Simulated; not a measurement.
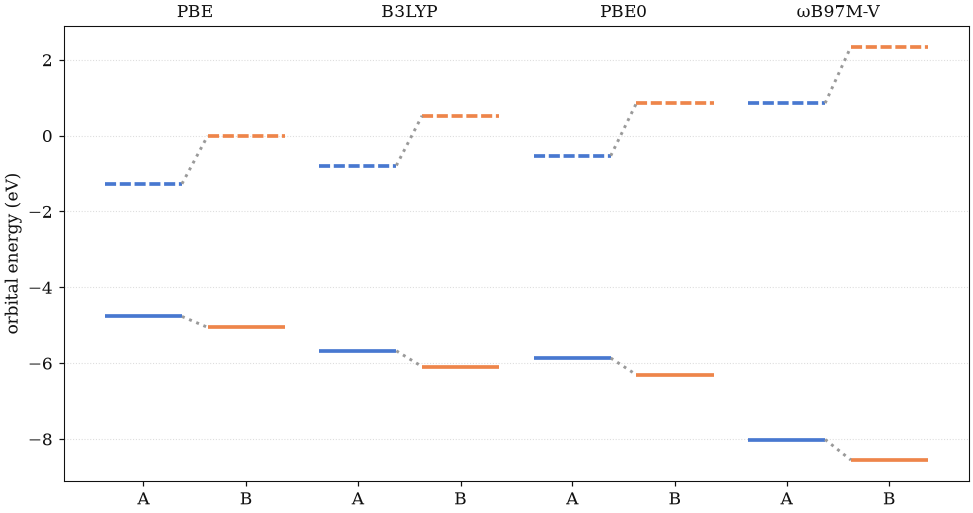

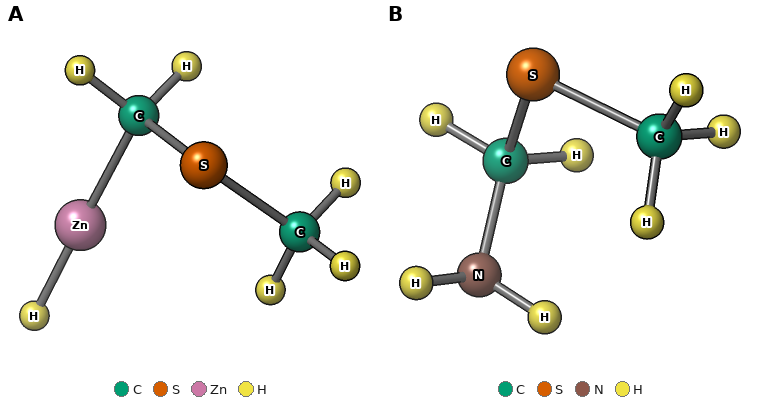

One change: A, C₂H₆SZn (SMILES CS[CH2][ZnH]), becomes B, C₂H₇NS (SMILES CSCN). ZnH on C is replaced by NH₂. HOMO (solid) and LUMO (dashed) computed in def2-TZVPP at PBE0-D4/def2-TZVP geometries, both minima by their frequencies, gas phase. Empty levels above zero depend strongly on the basis.

Q: What does the change do to HOMO and LUMO?

A: PBE: the HOMO falls by 0.29 eV, the LUMO rises by 1.27 eV, and the separation goes from 3.50 to 5.05 eV. B3LYP: the HOMO falls by 0.41 eV, the LUMO rises by 1.31 eV, and the separation goes from 4.89 to 6.61 eV. PBE0: the HOMO falls by 0.44 eV, the LUMO rises by 1.39 eV, and the separation goes from 5.33 to 7.17 eV. ωB97M-V: the HOMO falls by 0.54 eV, the LUMO rises by 1.49 eV, and the separation goes from 8.87 to 10.90 eV.

Q: Do the functionals agree on the effect?

A: They agree on the direction for both levels; the HOMO shift lies between −0.54 and −0.29 eV and the LUMO shift between 1.27 and 1.49 eV, while the separations themselves differ by up to 5.8 eV between functionals.

Known limits of this run: one conformer of each flexible molecule.
